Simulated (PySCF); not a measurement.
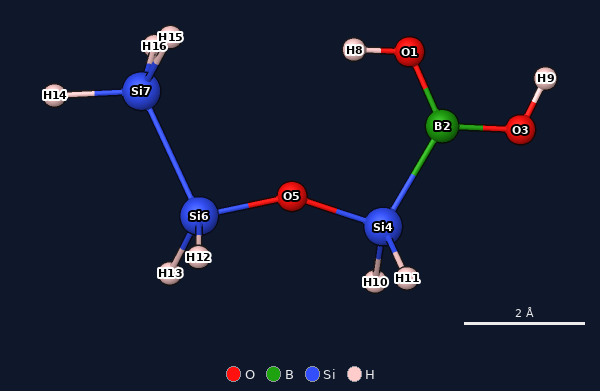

Fig. 1: The structure as given in the input (ball-and-stick view, seen at a tilt; atoms are numbered from 1 in the order of the input).

## BSi$_{3}$H$_{9}$O$_{3}$: NMR shielding calculation

The run: NMR shielding calculation of BSi$_{3}$H$_{9}$O$_{3}$, SMILES OB(O)[SiH2]O[SiH2][SiH3]. Method and program: GIAO PW91/def2-SVPD NMR shielding, non-relativistic, gas phase (PySCF 2.14.0).

The geometry comes from this level: GFN2-xTB. Figures and captions count atoms from 1; the log counts them from 0 in places.

Output
```
coarse grid: 14800 points
cycle   1  E = -1123.4811556519  dE =  7.213e-01  |g| = 1.250e+00  |ddm| = 6.155e+00
cycle   2  E = -1122.0359481803  dE =  1.445e+00  |g| = 2.895e+00  |ddm| = 4.604e+00
cycle   3  E = -1123.7594790226  dE = -1.724e+00  |g| = 2.858e-01  |ddm| = 3.769e+00
cycle   4  E = -1123.7685884386  dE = -9.109e-03  |g| = 2.319e-01  |ddm| = 9.228e-01
cycle   5  E = -1123.7788967491  dE = -1.031e-02  |g| = 4.278e-02  |ddm| = 2.735e-01
cycle   6  E = -1123.7793434005  dE = -4.467e-04  |g| = 9.136e-03  |ddm| = 8.072e-02
cycle   7  E = -1123.7793648761  dE = -2.148e-05  |g| = 3.994e-03  |ddm| = 2.246e-02
cycle   8  E = -1123.7793677378  dE = -2.862e-06  |g| = 1.730e-03  |ddm| = 5.690e-03
final grid: 128960 points
cycle   9  E = -1123.9882476219  dE = -4.801e-05  |g| = 9.501e-03  |ddm| = 2.521e-01
cycle  10  E = -1123.9881796912  dE =  6.793e-05  |g| = 2.099e-02  |ddm| = 3.865e-02
cycle  11  E = -1123.9882650613  dE = -8.537e-05  |g| = 1.581e-03  |ddm| = 2.726e-02
cycle  12  E = -1123.9882656060  dE = -5.446e-07  |g| = 5.240e-04  |ddm| = 2.678e-03
cycle  13  E = -1123.9882656517  dE = -4.575e-08  |g| = 1.912e-04  |ddm| = 6.370e-04
cycle  14  E = -1123.9882656602  dE = -8.429e-09  |g| = 2.927e-05  |ddm| = 3.113e-04
cycle  15  E = -1123.9882656603  dE = -1.219e-10  |g| = 1.801e-05  |ddm| = 6.515e-05
```

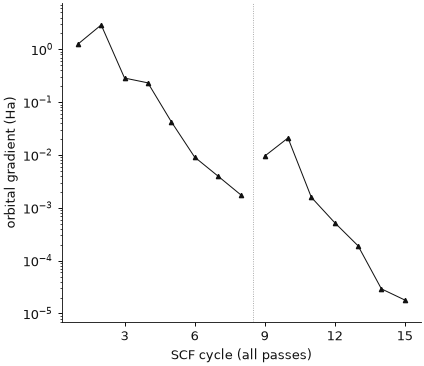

Fig. 2: Convergence of the self-consistent field: orbital gradient against the SCF cycle. The dotted line marks the change from a coarse to the final integration grid. The first 8 cycles use a coarse grid, the final grid takes over at cycle 9, and the field converges after 15 cycles in all.

```
converged SCF energy = -1123.9882656603

GIAO shielding tensors (ppm)
atom      isotropic    diamagn.    paramagn.     s11        s22        s33       span
  0 O      190.792     377.470    -186.678     33.762    250.544    288.069    254.307
  1 B       74.711     193.688    -118.977     58.784     65.849     99.500     40.716
  2 O      203.725     387.119    -183.393     90.110    235.574    285.493    195.384
  3 Si     440.066     890.735    -450.669    382.304    403.075    534.820    152.516
  4 O      330.990     409.060     -78.071    264.697    341.986    386.286    121.589
  5 Si     422.880     885.177    -462.297    360.813    403.698    504.128    143.315
  6 Si     498.392     879.027    -380.635    474.739    503.813    516.625     41.886
  7 H       26.337      41.175     -14.838     20.018     24.931     34.063     14.045
  8 H       27.123      34.463      -7.339     22.952     23.021     35.397     12.445
  9 H       26.310      29.181      -2.872     22.799     25.375     30.755      7.956
 10 H       26.317      28.823      -2.505     22.780     25.354     30.818      8.038
 11 H       25.806      30.394      -4.588     22.334     24.787     30.296      7.962
 12 H       25.824      30.232      -4.408     22.285     24.870     30.317      8.032
 13 H       28.346      28.713      -0.367     25.422     25.531     34.085      8.663
 14 H       28.075      32.259      -4.185     25.438     26.213     32.574      7.136
 15 H       28.108      32.696      -4.588     25.375     26.474     32.474      7.099
```

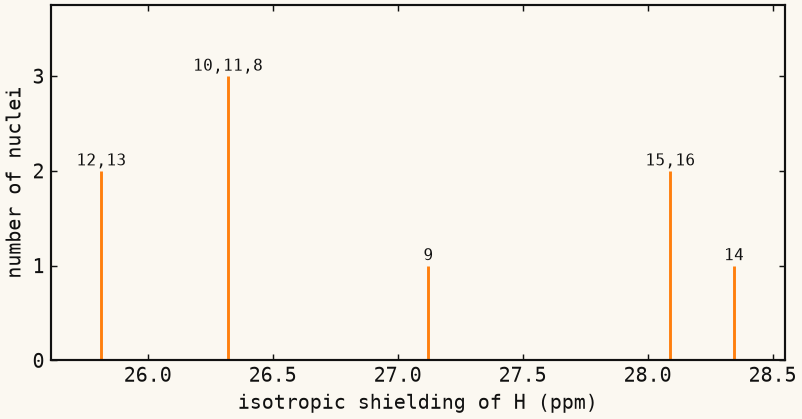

Fig. 3: Isotropic shieldings of the hydrogen nuclei in this fixed geometry, labelled by atom number; shielding grows to the right, so chemical shift grows to the left. The least shielded is H12 (25.8 ppm), the most shielded H14 (28.3 ppm).

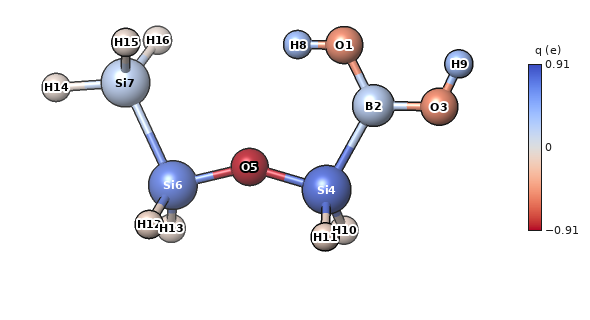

Fig. 4: IAO charges, as the colour of each atom (ball-and-stick view, seen at a tilt; atoms are numbered from 1 in the order of the input). By element: O −0.86 to −0.51, B +0.22, Si +0.22 to +0.77 and H −0.13 to +0.38 e.

This output came from the following input.

The input
```
{"job": {"kind": "nmr", "xc": "PW91", "basis": "def2-SVPD", "pop": true}, "charge": 0, "multiplicity": 1}
O     -1.853213     1.340352     1.023795
B     -2.396472     0.213296     0.482204
O     -3.728045     0.049079     0.639810
Si    -1.378430    -1.160609    -0.491990
O      0.164848    -0.599301    -0.445479
Si     1.743200    -0.763383    -0.802187
Si     2.689218     1.025042     0.295048
H     -0.910002     1.451505     0.912068
H     -4.159665     0.757385     1.125024
H     -1.324196    -2.517140     0.078756
H     -1.683491    -1.376517    -1.916153
H      1.858699    -0.752210    -2.266213
H      2.166354    -2.097036    -0.356767
H      4.153268     1.001436     0.210417
H      2.278369     2.337158    -0.230336
H      2.371958     1.099888     1.730590
```

The first line tells a small driver script what to run in PySCF; the rest is the geometry in Å.

Launch command:
```bash
OMP_NUM_THREADS=1 python <driver script> task.json out
```

Key numbers

- outcome: converged
- total energy: −1123.988266 hartree
- HOMO: −6.80 eV
- LUMO: −1.56 eV
- dipole moment: 0.92 D
- isotropic shielding, O: 190.8 to 331.0 ppm
- isotropic shielding, B: 74.7 ppm
- isotropic shielding, Si: 422.9 to 498.4 ppm
- isotropic shielding, H: 25.8 to 28.3 ppm
- hardware: 1 CPU thread, shared host
- wall time: 41 s
- peak memory: 0.75 GiB

Remarks

Settings chosen away from the usual ones: PW91/def2-SVPD.

Hardware used: one thread of Arm Neoverse V2. The machine was shared with other jobs.
